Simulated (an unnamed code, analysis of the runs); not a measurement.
# Conductance against length: trans-(CH=CH)1 chain with amine ends, between Au (111) faces with adatoms, and longer members, part 2 of 6

How fast does the conductance fall as the molecule grows?

unnamed code; DFT PBE, plane waves, PAW; relaxation of a junction, electrodes held but for their tips (the session's first sound run).

So far. Step 2 (Relaxing the junction, 84 atoms, molecule oligoene 1 …): The largest force component on a free atom ends at 0.042 eV/Å, under the limit of 0.05. The apex atoms end 6.74 Å apart, and their nearest bridge atoms lie at 2.25 Å (Au–N) and 2.25 Å (Au–N).

## Step 3: The open system, 84 atoms, molecule oligoene 1, amine ends, units 1

This step: DFT PBE, plane waves, PAW; transmission of a junction between electrodes (unnamed code).

The cell is now read as a scatterer between two semi-infinite leads, named by two sites one period apart. The scattering states in its self-consistent potential are matched to the leads' states at each energy. A mesh across the current samples the surface zone of the faces.

Input file input.yaml:

```yaml
crystal:
  lattice:
    - [8.8246926292, 0.0, 0.0]
    - [4.4123463146, 7.6424079975, 0.0]
    - [0.0, 0.0, 27.7992567948]
  atoms:
    - { symbol: Au, position: [0.722222222, 0.722222222, 5.5e-09] }
    - { symbol: Au, position: [0.722222222, 0.055555556, 5.5e-09] }
    - { symbol: Au, position: [0.722222222, 0.388888889, 5.5e-09] }
    - { symbol: Au, position: [0.055555556, 0.722222222, 5.5e-09] }
    - { symbol: Au, position: [0.055555556, 0.055555556, 5.5e-09] }
    - { symbol: Au, position: [0.055555556, 0.388888889, 5.5e-09] }
    - { symbol: Au, position: [0.388888889, 0.722222222, 5.5e-09] }
    - { symbol: Au, position: [0.388888889, 0.055555556, 5.5e-09] }
    - { symbol: Au, position: [0.388888889, 0.388888889, 5.5e-09] }
    - { symbol: Au, position: [0.833333333, 0.833333333, 0.0863971755] }
    - { symbol: Au, position: [0.833333333, 0.166666667, 0.0863971755] }
    - { symbol: Au, position: [0.833333333, 0.5, 0.0863971755] }
    - { symbol: Au, position: [0.166666667, 0.833333333, 0.0863971755] }
    - { symbol: Au, position: [0.166666667, 0.166666667, 0.0863971755] }
    - { symbol: Au, position: [0.166666667, 0.5, 0.0863971755] }
    - { symbol: Au, position: [0.5, 0.833333333, 0.0863971755] }
    - { symbol: Au, position: [0.5, 0.166666667, 0.0863971755] }
    - { symbol: Au, position: [0.5, 0.5, 0.0863971755] }
    - { symbol: Au, position: [0.944444444, 0.944444444, 0.172794346] }
    - { symbol: Au, position: [0.944444444, 0.277777778, 0.172794346] }
    - { symbol: Au, position: [0.944444444, 0.611111111, 0.172794346] }
    - { symbol: Au, position: [0.277777778, 0.944444444, 0.172794346] }
    - { symbol: Au, position: [0.277777778, 0.277777778, 0.172794346] }
    - { symbol: Au, position: [0.277777778, 0.611111111, 0.172794346] }
    - { symbol: Au, position: [0.611111111, 0.944444444, 0.172794346] }
    - { symbol: Au, position: [0.611111111, 0.277777778, 0.172794346] }
    - { symbol: Au, position: [0.611111111, 0.611111111, 0.172794346] }
    - { symbol: Au, position: [0.055555556, 0.055555556, 0.2591915165] }
    - { symbol: Au, position: [0.055555556, 0.388888889, 0.2591915165] }
    - { symbol: Au, position: [0.055555556, 0.722222222, 0.2591915165] }
    - { symbol: Au, position: [0.388888889, 0.055555556, 0.2591915165] }
    - { symbol: Au, position: [0.388888889, 0.388888889, 0.2591915165] }
    - { symbol: Au, position: [0.388888889, 0.722222222, 0.2591915165] }
    - { symbol: Au, position: [0.722222222, 0.055555556, 0.2591915165] }
    - { symbol: Au, position: [0.722222222, 0.388888889, 0.2591915165] }
    - { symbol: Au, position: [0.722222222, 0.722222222, 0.2591915165] }
    - { symbol: Au, position: [0.5140445784, 0.4925287115, 0.3355599219] }
    - { symbol: "N", position: [0.3520605368, 0.5651962062, 0.4031434429] }
    - { symbol: C, position: [0.460564028, 0.4691060867, 0.4425206142] }
    - { symbol: C, position: [0.539435972, 0.5308939133, 0.4710822267] }
    - { symbol: "N", position: [0.6479394632, 0.4348037938, 0.510459398] }
    - { symbol: H, position: [0.2557299736, 0.5362048168, 0.3960845766] }
    - { symbol: H, position: [0.296198883, 0.6977260348, 0.4068219337] }
    - { symbol: H, position: [0.483920444, 0.3359154993, 0.4457768561] }
    - { symbol: H, position: [0.516079556, 0.6640845007, 0.4678259848] }
    - { symbol: H, position: [0.703801117, 0.3022739652, 0.5067809072] }
    - { symbol: H, position: [0.7442700264, 0.4637951832, 0.5175182643] }
    - { symbol: Au, position: [0.4859554216, 0.5074712885, 0.578042919] }
    - { symbol: Au, position: [0.277777778, 0.277777778, 0.6544113245] }
    - { symbol: Au, position: [0.277777778, 0.611111111, 0.6544113245] }
    - { symbol: Au, position: [0.277777778, 0.944444444, 0.6544113245] }
    - { symbol: Au, position: [0.611111111, 0.277777778, 0.6544113245] }
    - { symbol: Au, position: [0.611111111, 0.611111111, 0.6544113245] }
    - { symbol: Au, position: [0.611111111, 0.944444444, 0.6544113245] }
    - { symbol: Au, position: [0.944444444, 0.277777778, 0.6544113245] }
    - { symbol: Au, position: [0.944444444, 0.611111111, 0.6544113245] }
    - { symbol: Au, position: [0.944444444, 0.944444444, 0.6544113245] }
    - { symbol: Au, position: [0.388888889, 0.388888889, 0.740808495] }
    - { symbol: Au, position: [0.388888889, 0.722222222, 0.740808495] }
    - { symbol: Au, position: [0.388888889, 0.055555556, 0.740808495] }
    - { symbol: Au, position: [0.722222222, 0.388888889, 0.740808495] }
    - { symbol: Au, position: [0.722222222, 0.722222222, 0.740808495] }
    - { symbol: Au, position: [0.722222222, 0.055555556, 0.740808495] }
    - { symbol: Au, position: [0.055555556, 0.388888889, 0.740808495] }
    - { symbol: Au, position: [0.055555556, 0.722222222, 0.740808495] }
    - { symbol: Au, position: [0.055555556, 0.055555556, 0.740808495] }
    - { symbol: Au, position: [0.5, 0.5, 0.8272056655] }
    - { symbol: Au, position: [0.5, 0.833333333, 0.8272056655] }
    - { symbol: Au, position: [0.5, 0.166666667, 0.8272056655] }
    - { symbol: Au, position: [0.833333333, 0.5, 0.8272056655] }
    - { symbol: Au, position: [0.833333333, 0.833333333, 0.8272056655] }
    - { symbol: Au, position: [0.833333333, 0.166666667, 0.8272056655] }
    - { symbol: Au, position: [0.166666667, 0.5, 0.8272056655] }
    - { symbol: Au, position: [0.166666667, 0.833333333, 0.8272056655] }
    - { symbol: Au, position: [0.166666667, 0.166666667, 0.8272056655] }
    - { symbol: Au, position: [0.611111111, 0.611111111, 0.9136028355] }
    - { symbol: Au, position: [0.611111111, 0.944444444, 0.9136028355] }
    - { symbol: Au, position: [0.611111111, 0.277777778, 0.9136028355] }
    - { symbol: Au, position: [0.944444444, 0.611111111, 0.9136028355] }
    - { symbol: Au, position: [0.944444444, 0.944444444, 0.9136028355] }
    - { symbol: Au, position: [0.944444444, 0.277777778, 0.9136028355] }
    - { symbol: Au, position: [0.277777778, 0.611111111, 0.9136028355] }
    - { symbol: Au, position: [0.277777778, 0.944444444, 0.9136028355] }
    - { symbol: Au, position: [0.277777778, 0.277777778, 0.9136028355] }
kpoints:
  mp_grid: { grid: [4, 4, 1] }
scf:
  occupations: { method: fermi_dirac, width: 0.1 }
hamiltonian:
  xc: pbe
output:
  transmission: { leads: [[75, 0]], e_range: [-0.7, 0.7], de: 0.035, kmesh: [4, 4] }
  dos: { projected: true, e_range: [-5, 4] }
  write_potential: true
  write_density: true
  volumetric_format: npy
```

Launch:

```sh
dft run input.yaml --threads 16 --pin off --max-ram 61440MiB --backend cuda --events-out ev --progress --plain --runs-dir out --max-vram 78GiB
```

Numbers of over 12 decimals in the logs are rounded to 6 here.

The log of the run:

```text
[...]
Crystal: 84 atoms, lattice volume = 1874.835 Å³
Basis set: ecut = 420 eV, 36543 PW (Γ)
Bands: 858, of which v1, the nominal top of the filled ones, is band 715 counted from 1 (714 counted from 0)
Symmetry: 2 space group operations
[...]
k-points: 10 of 16
[...]
SCF iter   1: F=—  HF=-974409.979961 eV  |F-HF|=—  |Δ(HF+E_count)|=         —  Δρ=4.07e-3  dr2=9.67e0  ethr=1.77e-3  ⟨swp⟩=5.0  Hψ=29849  notcnv=0  defer=983
[...]
SCF iter   9: F=-974409.693068 eV  HF=-974409.693068 eV  |F-HF|=1.05e-9  |Δ(HF+E_count)|=   1.85e-8  Δρ=7.13e-7  dr2=1.14e-8  ethr=6.99e-12  ⟨swp⟩=12.7  Hψ=39055  notcnv=0
SCF 1 converged in 9 iterations: F = -974409.693068 eV  dr2 = 1.14e-8
[...]
transmission: 49 of 440 steps passed
transmission: 89 of 440 steps passed
[...]
transmission: 440 of 440 steps passed
[...]
SCF converged after 9 iterations
[...]
--- Transmission ---
  basis      : 595 plane waves across, 44 finite elements along
  points     : 10, standing for a mesh of 4 x 4
  on the GPU : 9 of these points; the CPU solved the others: they were too small for the GPU, or it had no memory for them, could not solve them or had refused or failed an earlier call
  filling    : by the input's occupations and mesh, since the crystals that have channels conduct as metals do. If one of these is a semiconductor, that mesh has misplaced its level
  energies   : 41 from -0.700000 to 0.700000 eV about the Fermi level, 0.035000 eV apart; the leads are filled to 0.000000 eV, and channels, transmission and decay are at 0.000000 eV
  crystal 0  : Au9, at the sites [75, 0], period 2.4018 Å, over 19.21 Å; its Hamiltonian steps by up to 29.5 meV: too much for a lead, lay more layers or, if its atoms are ordered, name the step of that order
    offset         : up to 0.0000 Å between an atom of the period and one for which it stands
    filled         : 0.3 meV under the level at which it is neutral
    channels       : 7.687500e0 a spin
    conductance    : 8.8212e14 S/m² at 300 K; may be off by some 0.0 % by where its bands' edges are placed, 11.5 % from the k-mesh, 0.0 % from the distance to neutral
  junction   : crystal 0 to crystal 0, -0.50 to 24.89 Å
    transmission   : 4.126031e-2 a spin
    conductance    : 4.7688e12 S/m² at 300 K (3.5905e12 on every other point, 4.7347e12 on every other energy)
    error estimate : 0.7 % from the energy spacing and 3.9 % from band edges of the leads and from resonances (wavevectors taken as independent; lower de), 50.3 % from the k-mesh, 8.9 % from the steps of its leads' Hamiltonians or their offsets (lay more layers), 0.0 % from the distance to neutral
    resistance     : 2.0856e-1 Ω µm² beyond half of each lead's own
```

The job ended after 8.3 min (1 × NVIDIA GB200 with 16 threads of Arm Neoverse V2, shared host; peak memory 18 GiB; 73 min of CPU time).

In the SCF lines HF is the Harris–Foulkes energy and dr2 the Hartree energy of the density residual, in eV; the loop may stop once dr2 is under the threshold and the program's other checks hold. Hψ counts applications of the Hamiltonian.

Numbers from this step:

- energy at zero smearing: -974409.2187 eV
- transmission at the Fermi level (a spin, zone mean): 0.04126
- potential step in the lower lead: 29.5 meV
- conductance of the junction: 0.04151 G₀
- conductance of the bulk lead, a 3×3 cell, mean over the mesh: 7.678 G₀
- channels of the bulk lead, one spin, mean over the mesh: 7.688

Table of transmission, one spin by energy, zero at the Fermi level:

| energy (eV) | transmission, one spin |
| --- | --- |
| -0.700 | 0.0909 |
| -0.595 | 0.0879 |
| -0.490 | 0.0870 |
| -0.385 | 0.0608 |
| -0.315 | 0.0529 |
| -0.210 | 0.0474 |
| -0.105 | 0.0437 |
| 0.000 | 0.0413 |
| 0.105 | 0.0413 |
| 0.210 | 0.0637 |
| 0.315 | 0.0225 |
| 0.385 | 0.0192 |
| 0.490 | 0.0178 |
| 0.595 | 0.0174 |
| 0.700 | 0.0173 |

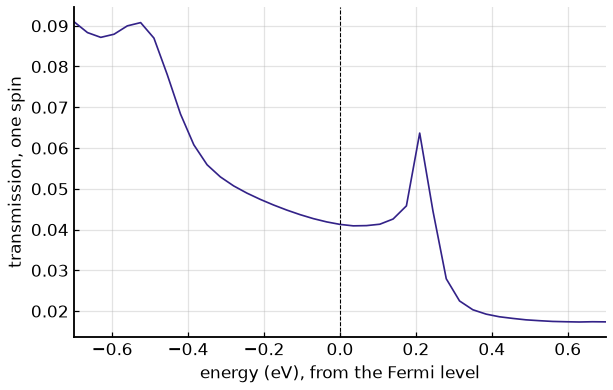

Transmission, one spin, plotted against energy.

The open channels of the lead, one spin by energy, zero at the Fermi level:

| energy (eV) | open channels of the lead, one spin |
| --- | --- |
| -0.700 | 5.69 |
| -0.595 | 5.81 |
| -0.490 | 5.81 |
| -0.385 | 6.56 |
| -0.315 | 7.31 |
| -0.210 | 7.69 |
| -0.105 | 7.69 |
| 0.000 | 7.69 |
| 0.105 | 7.69 |
| 0.210 | 7.69 |
| 0.315 | 7.31 |
| 0.385 | 7.31 |
| 0.490 | 7.31 |
| 0.595 | 7.31 |
| 0.700 | 7.31 |

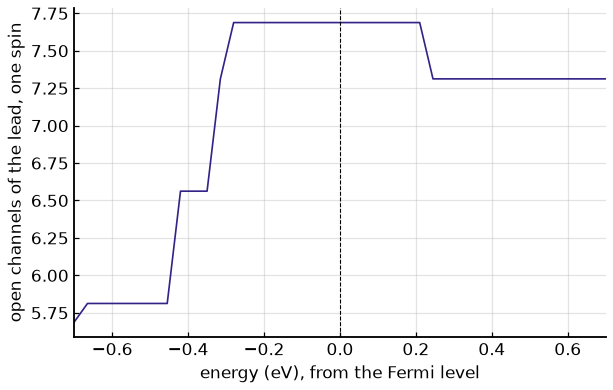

Open channels of the lead, one spin, plotted against energy.

The planar mean of the electrostatic potential energy, less the Fermi level oscillates, so the rows of the table below give means over windows of 2.53 Å about each position, cut where the curve ends. Its maxima inside the range that stand out by 2 % of the span (Å: eV): 1.3: 0.716, 3.6: 0.933, 5.9: 0.860, 8.5: 2.77, 10.3: 3.27, 11.7: 2.03, 13.8: 1.95, 15.1: 3.29, 16.7: 2.76, 19.3: 0.626, 21.9: 0.847, 24.2: 0.920, 26.6: 0.885. Its minima: 2.3: -16.1, 4.8: -16.2, 7.2: -16.0, 9.4: 2.21, 11.3: 1.37, 12.5: 1.12, 14.2: 1.35, 15.9: 2.22, 18.2: -16.0, 20.6: -16.2, 22.9: -15.9, 25.3: -16.2.

The planar mean of the electrostatic potential energy, less the Fermi level by z; means over each step:

| z (Å) | planar mean of the electrostatic potential energy, less the Fermi level (eV) |
| --- | --- |
| 1.26 | -8.23 |
| 3.79 | -8.17 |
| 6.33 | -8.06 |
| 8.86 | 0.451 |
| 11.39 | 1.98 |
| 13.92 | 1.91 |
| 16.45 | 0.946 |
| 18.98 | -7.91 |
| 21.51 | -8.10 |
| 24.04 | -8.22 |
| 26.57 | -7.68 |

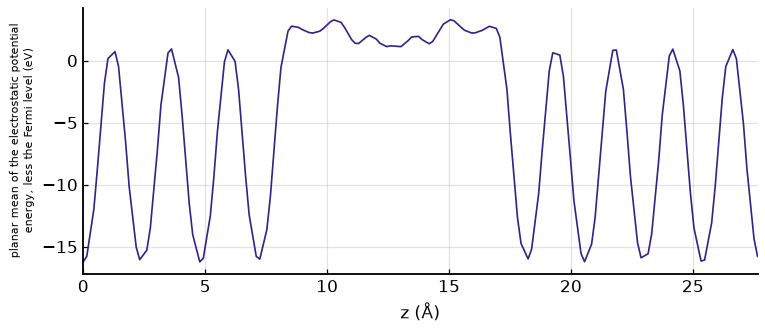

Planar mean of the electrostatic potential energy, less the Fermi level, plotted against z.

By hand: the program gives 4.7688 × 10^12 S/m² over the cell's cross-section of 67.44 Å² = 6.744 × 10^-19 m², so one cell conducts 3.216 × 10^-6 S. Divided by G0 = 2e²/h = 7.748 × 10^-5 S this is 0.0415 G0, a resistance of 311 kΩ.

The conductance is 0.0415 G₀. The value hangs on where a semilocal functional puts the molecule's levels, which is known only roughly. The lead's Hamiltonian steps by 29.5 meV, which the program calls too much for a lead. The largest term of the program's error estimate is 50 %, from the k-mesh.

## Step 4: Landauer integrals, 84 atoms

This step: Landauer integrals over the computed T(E), interpolated linearly between its energies (analysis of the runs above).

Conductance and thermopower are moments of T(E) over the thermal window; sliding the window along E stands for a gate that leaves T(E) rigid.

Numbers from this step:

| Quantity | Value |
| --- | --- |
| conductance at 300 K, interpolated from T(E) | 0.04154 G₀ |
| thermopower at 300 K | 1.833 μV/K |
| Lorenz number over L0 | 1.023 |

T(E) held rigid; rough near sharp steps of T(E). Conductance at 300 K against shift of the leads' level:

| shift of the leads' level (eV) | conductance at 300 K (G₀) |
| --- | --- |
| -0.350 | 0.0575 |
| -0.300 | 0.0526 |
| -0.250 | 0.0495 |
| -0.200 | 0.0472 |
| -0.150 | 0.0452 |
| -0.100 | 0.0437 |
| -0.050 | 0.0424 |
| 0.000 | 0.0415 |
| 0.050 | 0.0413 |
| 0.100 | 0.0422 |
| 0.150 | 0.0454 |
| 0.200 | 0.0487 |
| 0.250 | 0.0411 |
| 0.300 | 0.0286 |
| 0.350 | 0.0220 |

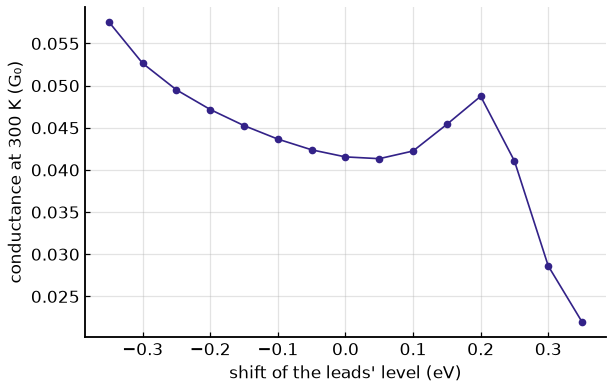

Conductance at 300 K against shift of the leads' level.

T(E) held rigid; rough near sharp steps of T(E). Table of thermopower at 300 K by shift of the leads' level:

| shift of the leads' level (eV) | thermopower at 300 K (μV/K) |
| --- | --- |
| -0.350 | 16.2 |
| -0.300 | 11.2 |
| -0.250 | 8.13 |
| -0.200 | 6.61 |
| -0.150 | 5.69 |
| -0.100 | 4.81 |
| -0.050 | 3.63 |
| 0.000 | 1.83 |
| 0.050 | -1.19 |
| 0.100 | -6.38 |
| 0.150 | -10.9 |
| 0.200 | 4.75 |
| 0.250 | 39.0 |
| 0.300 | 48.0 |
| 0.350 | 29.3 |

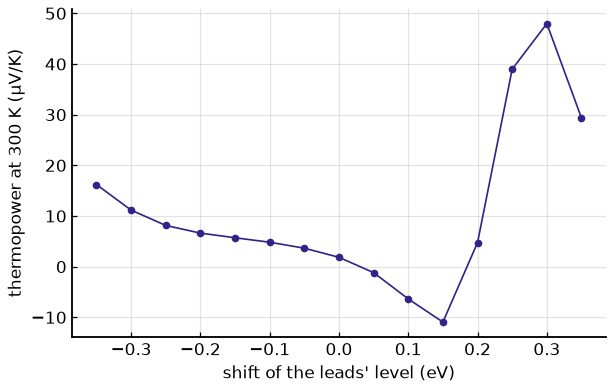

Thermopower at 300 K against shift of the leads' level.

The two levels move by half the bias each and T(E) is held rigid. Current from the zero-bias T(E) against bias:

| bias (V) | current from the zero-bias T(E) (μA) |
| --- | --- |
| 0.000 | 0 |
| 0.100 | 0.323 |
| 0.200 | 0.651 |
| 0.300 | 0.992 |
| 0.400 | 1.35 |
| 0.500 | 1.72 |
| 0.600 | 2.05 |
| 0.700 | 2.36 |
| 0.800 | 2.68 |

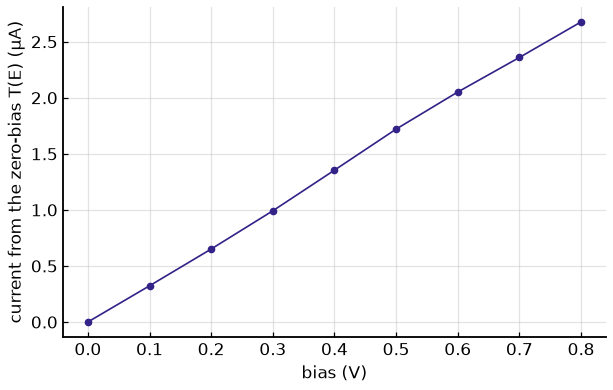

Current from the zero-bias T(E), plotted against bias.

By hand, Mott's formula: S = −(π²k²T/3e) d ln T/dE, and π²k²T/3e = 7.33 μV/K × eV at 300 K. The computed T is 0.0427 at -0.070 eV and 0.0410 at +0.070 eV, so d ln T/dE ≈ -0.292 per eV and S ≈ 2.14 μV/K, against 1.83 from the integrals.

The thermopower is 1.83 μV/K. The Lorenz ratio is 1.02, where the Wiedemann-Franz law gives 1. These values rest on a semilocal level alignment and on the mesh across the current. Moving the level by up to 0.1 eV either way gives -6.4 to 4.8 μV/K.

[end of part 2 of 6]

[Logs are printed without paths, hosts, clocks, repeated set-up lines and the standing remarks that a program may print on its own settings, such as how far it seeks lower states.]

[Hosts, paths, dates, database ids (printed as entryN), source tags and the programs' standing remarks are cut or masked in the printed files.]
